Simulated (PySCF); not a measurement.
# Frequency calculation, with input and output: CH3BClF

CH3BClF, computed with RKS PBE0-D4/def2-SVP, density fitting (PySCF 2.14.0).

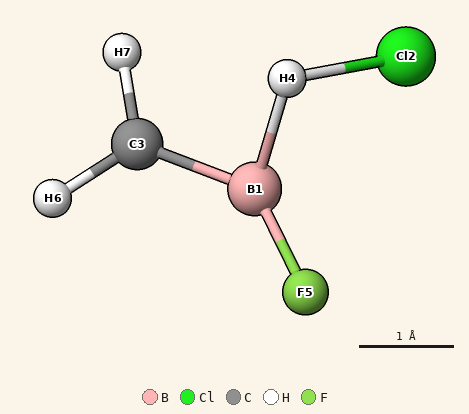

The structure (ball-and-stick view, seen at a tilt; atoms are numbered from 1 in the order of the input). Bond lengths as drawn: B–C 1.42 Å, B–F 1.32 Å, B–H 1.39 Å, Cl–H 1.53 Å and C–H 1.07 to 1.08 Å.

### Results in brief

- outcome: converged
- total energy: −16984.7848 eV
- hardware: 4 threads of Arm Neoverse V1, 23 GiB of memory available, shared host
- wall time: 40 s (CPU time 2.3 min)
- peak memory: 1 GiB

### The input
```python
import json, numpy as np
from pyscf import gto, scf, dft, mp, cc
EV, BOHR = 27.211386245988, 0.529177210903
mol = gto.M(atom="""
B -0.363300 -0.463500 -0.026700
Cl 0.416500 -0.627200 -2.027100
C -0.071200 0.768600 0.619300
H 0.907000 -0.621900 -0.573000
F -1.028400 -1.588600 0.190700
H -0.350200 0.962500 1.641800
H 0.489400 1.570200 0.175000
""", basis="def2-svp", charge=0, spin=0, max_memory=8670, verbose=0)
def mean_field(mol, dm=None):
    mf = dft.RKS(mol, xc="pbe0").density_fit()
    mf.conv_tol = 1e-9; mf.grids.level = 4
    mf.kernel(dm0=dm)
    if not mf.converged: mf = mf.newton().run(mf.mo_coeff, mf.mo_occ)
    assert mf.converged
    return mf
def d4(mol):
    from pyscf.dispersion.dftd4 import DFTD4Dispersion
    real = gto.M(atom=[(mol.atom_pure_symbol(i), mol.atom_coord(i)) for i in range(7)], unit='B', charge=mol.charge, spin=None, basis='def2-svp', verbose=0)
    r = DFTD4Dispersion(real, xc="pbe0", atm=True).get_dispersion(grad=True); return r["energy"], r["gradient"]
def energy_and_gradient(mol, dm=None):
    mf = mean_field(mol, dm); e, g = d4(mol)
    return mf, (mf.e_tot + e) * EV, (mf.nuc_grad_method().kernel()[:7] + g) * EV / BOHR
out = {}
from pyscf.hessian import thermo
mf = mean_field(mol); n = mol.natm; h = mf.Hessian().kernel(); x0 = mol.atom_coords()
for i in range(n):
    for a in range(3):
        g = []
        for s in (1, -1):
            x = x0.copy(); x[i, a] += s * 0.005; g.append(d4(mol.set_geom_(x, unit='B', inplace=False))[1])
        h[i, :, a, :] += (g[0] - g[1]) / 0.01
for i in range(n): h[i, i] -= h[i].sum(0)  # translational sum rule: the analytic Hessian lacks the grid's response
w = thermo.harmonic_analysis(mol, h, imaginary_freq=False)['freq_wavenumber']; r = w[w > 0] * 1.239842e-4; T = [298.15, 498.15, 698.15, 898.15]
print("Vibrations: " + " ".join(f"{a:.2f}" for a in w) + f" cm⁻¹, zero-point energy {r.sum() / 2:.6f} eV")
A = [r.sum() / 2 + 8.617333e-5 * t * np.log(1 - np.exp(-r / 8.617333e-5 / t)).sum() for t in T]
out.update(energy=(mf.e_tot + d4(mol)[0]) * EV, converged=True, hessian=(h.transpose(0, 2, 1, 3).reshape(3 * n, -1) * EV / BOHR**2).round(5).tolist(), temperatures=T, free_energy=A)
out['s2'] = mf.spin_square()[0]; out['nelec'] = mol.nelec
print(f"Total energy {out['energy']:.6f} eV, <S^2> {out['s2']:.4f}")
json.dump(out, open("out.json", "w"), default=float)
```

Launched with:
```bash
OMP_NUM_THREADS=4 python run.py
```

### Output
```
Vibrations: -688.33 -135.67 191.76 277.71 408.38 583.86 703.77 745.17 836.00 1044.14 1333.84 1651.23 1785.05 3345.00 3442.84 cm⁻¹, zero-point energy 1.013492 eV
Total energy -16984.784780 eV, <S^2> 0.0000
```

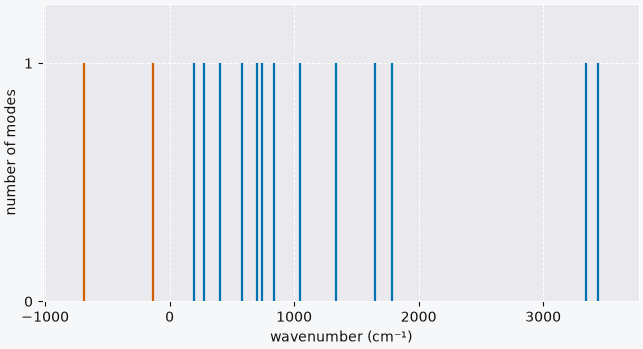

Harmonic vibrational wavenumbers from the force constants; neighbouring modes closer than 19 cm⁻¹ are counted in one stick, and imaginary ones are drawn at negative wavenumbers. 15 modes from 688i to 3443 cm⁻¹, 2 imaginary beyond 8i (688i, 135i cm⁻¹): not a minimum.
